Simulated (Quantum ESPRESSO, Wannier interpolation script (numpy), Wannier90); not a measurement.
# Hall response of films of growing thickness, starting from Pt, part 2 of 2

Aim: see how the sheet conductances change as layers are added, starting from Pt.

Quantum ESPRESSO and Wannier90; PBE, plane waves, spinors with spin–orbit coupling; Wannier interpolation.

So far. Step 6 (Sums over the zone): On the meshes from coarse to fine the spin Hall component z:xy at 300 K reads 2.551, 2.551 and 2.551 (hbar/e) e²/h. The last step changes it by under 1 %, so at the Fermi energy the sum has settled for this model. Step 7 (The state with spin–orbit coupling, Quantum ESPRESSO): The run, held to time reversal, converged; its Fermi energy lies at 3.67 eV on this program's zero.

## Step 9: Berry-phase sums

Level of this step: Wannier interpolation of PBE plane-wave DFT on spinors with spin-orbit coupling, PseudoDojo norm-conserving fully relativistic potentials; rigid bands, intrinsic parts (Wannier interpolation script (numpy)).

The same sums are made on Wannier90's model.

Input file berry.in:

```
seed = w
model = wannier90
reduce_mesh = true
fermi_energy = 3.67438
temperature = 300
threads = 8
electrons = 20
meshes = 70 70 1  145 145 1  220 220 1
outer_window = -5.11 46.26
frozen_window = -5.11 5.67
l_leaves_out = 2 5  # p shells of the metals
broadening = 0.2
```

Started as:

```console
> python berry.py berry.in
```

Log:

```text
Wannier interpolation of Berry-phase quantities

 bands 160, functions 36, k-points 25 (5 5 1), neighbours 8
 states in the outer window: 136 to 158; frozen: 20 to 26
 subspace: Omega_I = 27.8120 A^2 [...]; least singular value of the projections 1.34e-01; [...]; share on the trial orbitals 0.9927
 total spread 47.1374 A^2
   n      centre (A)                     spread (A^2)
   1    0.0000    0.0000    6.0198     1.8122
   2    0.0000    0.0000    6.0198     1.8122
   3    0.0000    0.0000    5.7118     1.9497
   4    0.0000    0.0000    5.7118     1.9497
   5    0.0000    0.0028    5.9032     1.8890
   6    0.0000    0.0028    5.9032     1.8890
[...]
sums are averaged over 24 operations of the point group (12 with time reversal)
 Fermi level of the model for 20 electrons at 300 K: 3.6632 eV (-11 meV from the typed one)
 model ready after 3 s

 anomalous Hall conductivity at the Fermi level (S/cm)
   mesh            T = 0: yz          zx          xy    |  T: yz          zx          xy       seconds   points summed
   70   70    1          0.0         0.0         0.0  |         0.0         0.0         0.0       2.1      4900
  145  145    1          0.0         0.0         0.0  |         0.0         0.0         0.0       1.0      2125
  220  220    1          0.0         0.0         0.0  |         0.0         0.0         0.0       2.0      4600
 mesh 70 70 1: spin Hall z:xy x:yz y:zx     791.3      98.4      15.6; orbital     886.1    -396.6      63.9; Nernst   0.000   0.000   0.000
 mesh 145 145 1: spin Hall z:xy x:yz y:zx     794.0      98.4      16.2; orbital     886.2    -396.5      63.2; Nernst   0.000   0.000   0.000
 mesh 220 220 1: spin Hall z:xy x:yz y:zx     794.6      98.4      16.1; orbital     886.7    -396.5      63.3; Nernst   0.000   0.000   0.000
 largest part removed by the averaging on the shifted mesh 70 70 1 (noise of model and mesh): ahc 1, shc 2, ohc 4

 at the Fermi level, T = 300 K: states below 20.000, density of states 4.702 /eV a cell
[...]
plasma energies xx yy zz (eV):    4.362    4.362    0.000
[...]
spin Hall conductivity ((hbar/e) S/cm); rows current, columns field
   x        89.8        0.0        0.0
             0.0      -89.8       98.4
             0.0      -16.1        0.0
   y         0.0      -89.8      -98.4
           -89.8        0.0        0.0
            16.1        0.0        0.0
   z         0.0      794.6        0.0
          -794.6        0.0        0.0
             0.0        0.0        0.0
 orbital (atom-centred) Hall conductivity ((hbar/e) S/cm); rows current, columns field
   x       -26.1        0.0        0.0
             0.0       26.1     -396.5
             0.0      -63.3        0.0
   y         0.0       26.1      396.5
            26.1        0.0        0.0
            63.3        0.0        0.0
   z         0.0      886.7        0.0
          -886.7        0.0        0.0
             0.0        0.0        0.0
[...]
done after 8 s
```

It took 8.8 s on 8 threads of Arm Neoverse V1, shared host; peak memory 0.43 GiB; 46 s of CPU time.

The model follows the run's bands within 1.5 eV of the Fermi energy to 28 meV r.m.s. and 188 meV at worst, inside the 50 and 400 meV that were set as limits.

On the meshes from coarse to fine the spin Hall component z:xy at 300 K reads 2.914, 2.924 and 2.926 (hbar/e) e²/h. The last step changes it by under 1 %, so at the Fermi energy the sum has settled for this model.

## Step 10: The other members

The remaining members follow the same steps, on meshes that follow the cell. Their meshes and the values on the three meshes of the zone sum are listed; a run whose values don't stand shows the reason.

| run | SCF mesh | Wannier mesh | finest sum | spin Hall value on the three meshes |
| --- | --- | --- | --- | --- |
| 3 layers of Pt | 7×7×1 | 5×5×1 | 220×220×1 | 4.682, 4.721, 4.725 |
| 4 layers of Pt | 7×7×1 | 5×5×1 | 165×165×1 | 5.412, 5.513, 5.507 |
| 5 layers of Pt | 7×7×1 | 5×5×1 | 130×130×1 | 7.106, 6.694, 6.782 |

## Step 11: Trends

| run | spin Hall conductance ((hbar/e) e²/h) | miss along the path near the Fermi energy, r.m.s. (eV) |
| --- | --- | --- |
| 1 layer of Pt | 2.55 | 0.0062 |
| 2 layers of Pt | 2.93 | 0.0277 |
| 3 layers of Pt | 4.72 | 0.0382 |
| 4 layers of Pt | 5.51 | 0.0274 |
| 5 layers of Pt | 6.78 | 0.0404 |

The runs together. Spin Hall conductivity against shift of the Fermi energy, zero at the neutral filling; values in (hbar/e) e²/h:

| shift of the Fermi energy (eV) | 1 layer of Pt | 2 layers of Pt | 3 layers of Pt | 4 layers of Pt | 5 layers of Pt |
| --- | --- | --- | --- | --- | --- |
| -1.50 | -0.169 | 1.08 | -1.57 | 0.712 | -0.367 |
| -1.25 | 0.126 | 1.12 | -0.64 | -0.568 | -0.825 |
| -1.00 | 0.082 | 0.489 | -0.069 | 0.829 | 0.384 |
| -0.75 | 1.45 | 2.42 | 1.62 | 0.553 | 2.64 |
| -0.50 | 2.89 | 2.57 | 1.27 | 5.32 | 1.48 |
| -0.25 | 3.78 | 3.29 | 4.47 | 5.66 | 5.62 |
| 0.00 | 2.55 | 2.93 | 4.73 | 5.51 | 6.78 |
| 0.25 | 1.55 | 2.22 | 4.12 | 4.13 | 5.74 |
| 0.50 | 1.44 | 2.00 | 2.82 | 3.67 | 4.73 |
| 0.75 | 1.70 | 1.57 | 1.96 | 3.17 | 2.90 |
| 1.00 | 1.56 | 1.19 | 1.65 | 2.14 | 2.48 |
| 1.25 | 1.14 | 0.915 | 1.28 | 1.44 | 2.07 |
| 1.50 | 0.809 | 0.727 | 1.02 | 1.19 | 1.73 |

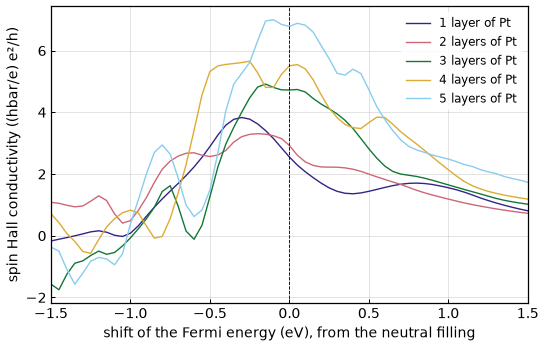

Spin Hall conductivity against shift of the Fermi energy.

## Step 12: Results

```
spin Hall conductance z:xy, 1 layer of Pt  : 2.55 (hbar/e) e²/h
spin Hall conductance z:xy, 2 layers of Pt : 2.93 (hbar/e) e²/h
spin Hall conductance z:xy, 3 layers of Pt : 4.72 (hbar/e) e²/h
spin Hall conductance z:xy, 4 layers of Pt : 5.51 (hbar/e) e²/h
spin Hall conductance z:xy, 5 layers of Pt : 6.78 (hbar/e) e²/h
```

What this shows: Along the series the spin Hall conductance reads 2.55, 2.93, 4.72, 5.51 and 6.78 (hbar/e) e²/h ; its largest size is found for 5 layers of Pt. The cells are built from the volumes of the elements and weren't relaxed. Only the intrinsic part is computed; wherever there are carriers, scattering adds side-jump and skew parts of either sign. The atoms were not relaxed.

[Logs and program files are shortened in this print: banners, set-up blocks, solver, clock and traceback lines can be left out without a mark of their own.]

[Logs are printed without paths, hosts, clocks, repeated set-up lines and the standing remarks that a program may print on its own settings, such as how far it seeks lower states.]

[Hosts, paths, dates, database ids (printed as entryN), source tags and the programs' standing remarks are cut or masked in the printed files.]

[Where a cell is said to come from a database of computed structures, the database is the Materials Project.]

[Lattice constants of own cells that a recipe calls measured were typed without a cited source.]

[This study's Quantum ESPRESSO runs used version 7.5.]
